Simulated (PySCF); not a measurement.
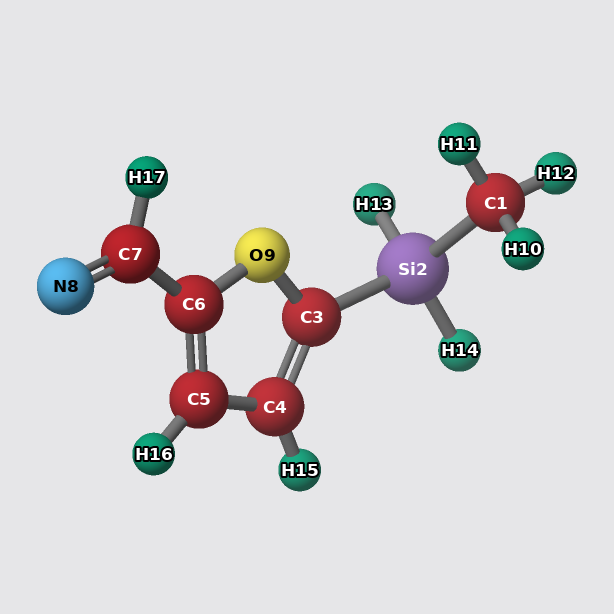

State: neutral, doublet. The computed structure is the end point of a GFN2-xTB optimisation. No frequency run is at hand to confirm it as a minimum. Properties computed with UKS B3LYP, pcH-1 on C H N O Si, non-relativistic (PySCF 2.14.0).

Give the isotropic hyperfine couplings (Fermi-contact term alone) of C1, Si2, C3, C4, C5, C6, C7, N8, O9, H10, H11, H12, H13, H14, H15, H16, H17.

```tsv
atom	isotope	a_iso (MHz)
C1	13C	−0.8
Si2	29Si	−2.0
C3	13C	−0.8
C4	13C	2.8
C5	13C	−4.6
C6	13C	130.5
C7	13C	−65.9
N8	14N	23.1
O9	17O	−1.9
H10	1H	0.0
H11	1H	0.0
H12	1H	−0.1
H13	1H	−1.6
H14	1H	0.4
H15	1H	0.3
H16	1H	2.1
H17	1H	267.8
```

The geometry is semi-empirical. Around Si such bond lengths and angles can be off by a tenth of an ångström or more and by several degrees, and values that hang on the shape move with them.

Cost: the PySCF run behind this (17 atoms in its input) took 4.1 min of wall time on one thread of Intel Xeon at 2.5 GHz, with a peak memory of 1.1 GiB. The host was shared with other jobs.
